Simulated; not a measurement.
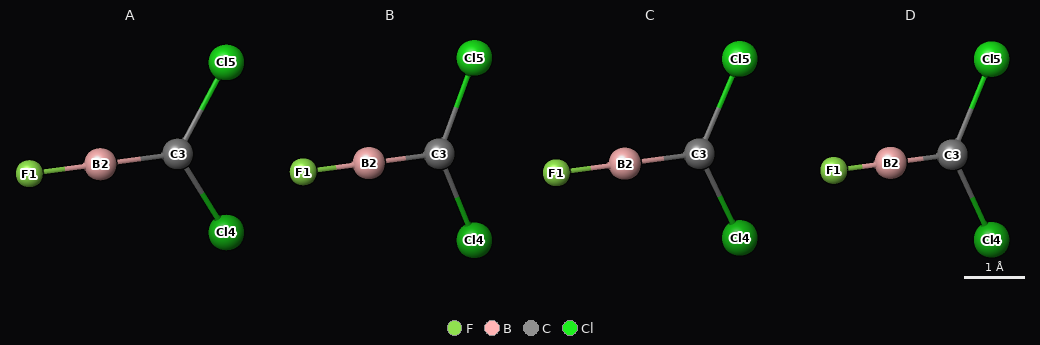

4 geometries from one relaxation of BCCl2F, in shuffled order. A ball-and-stick model, seen at a tilt.



Method: RKS PBE-D4/def2-SVP. Settings: force threshold 0.03 eV/Å; at most 250 steps.

> Order the frames from highest to lowest energy.

D, B, C, A. They are steps 0, 1, 2, 6, at +6.442 eV, +1.070 eV, +0.246 eV relative to the last. F1 moves most after the best rigid fit: 0.45 Å. By element the largest moves are F 0.45 Å, Cl 0.28 Å, B 0.19 Å, C 0.10 Å. Near-neighbour distances that change, for instance: B2–Cl4 2.436 → 2.743 Å, B2–C3 1.125 → 1.407 Å, F1–B2 1.034 → 1.293 Å. Among the angles between lasting bonds that change: Cl4–C3–Cl5 131.8° → 118.9°, B2–C3–Cl4 114.1° → 120.5°. After 6 geometry steps the energy has fallen by 6.442 eV. Largest force component: 29 eV/Å at the start, 0.017 eV/Å at the end. Cost: 4.4 s on 2 threads of Intel Xeon 6975P-C, with other jobs on the host.
